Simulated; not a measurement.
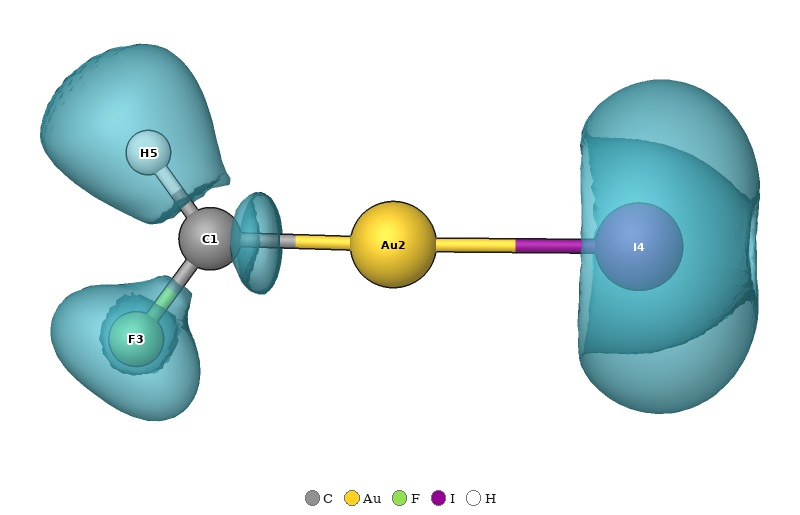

The picture shows: CHAuFI (SMILES F[CH+][Au-][I]). Isosurface of the electron localisation function at 0.75 (cyan), seen across its widest extent. Only the valence region is drawn (cores and ρ < 0.01 e/Å³ removed).

Geometry: r2SCAN-D4/def2-SVP; core potentials replace the inner electrons of Au and I.

Computed with isolated molecule in a Gaussian basis; Kohn-Sham density functional theory, functional PBE0.

Input file:

```
crystal:
  periodic: [false, false, false]
  atoms:
    - symbol: C
      position_ang: [2.616316, -0.315376, -1.083129]
    - symbol: Au
      position_ang: [1.167020, -0.072500, -2.318465]
    - symbol: F
      position_ang: [2.820086, -1.397813, -0.386752]
    - symbol: I
      position_ang: [-0.754672, 0.307291, -3.984995]
    - symbol: H
      position_ang: [3.417552, 0.410621, -0.829021]
basis:
  gaussian:
    orbitals: def2-TZVPD
output: {forces: true, orbitals: {seedname: orbitals}}
hamiltonian:
  xc: pbe0
```

Launched as:

```sh
dft run input.yaml --threads 2 --pin off --max-ram 4350MiB --events-out events.jsonl --progress --plain --runs-dir runs
```

Describe the localisation domains.

The ELF exceeds this value in one region around a hydrogen nucleus, one lobe of the valence shell of C pointing towards Au (polar bonds), one region on F in which the atom's valence shell and bonds are merged and one ring or bowl of non-bonding electrons around I.

Values along some short contacts:
C–F (1.30 Å): the ELF peaks at about 0.80 between the atoms, as expected for a shared but strongly polarised pair. C–Au (1.92 Å): the ELF peaks at about 0.90 in the valence shell of C, 0.6 Å from its nucleus, and is about 0.30 at the midpoint.

The run behind this (5 atoms in its input) needed 6.3 s (wall time) on 2 threads of Arm Neoverse V1. The host was shared, so the time is rough. The program was a development build.
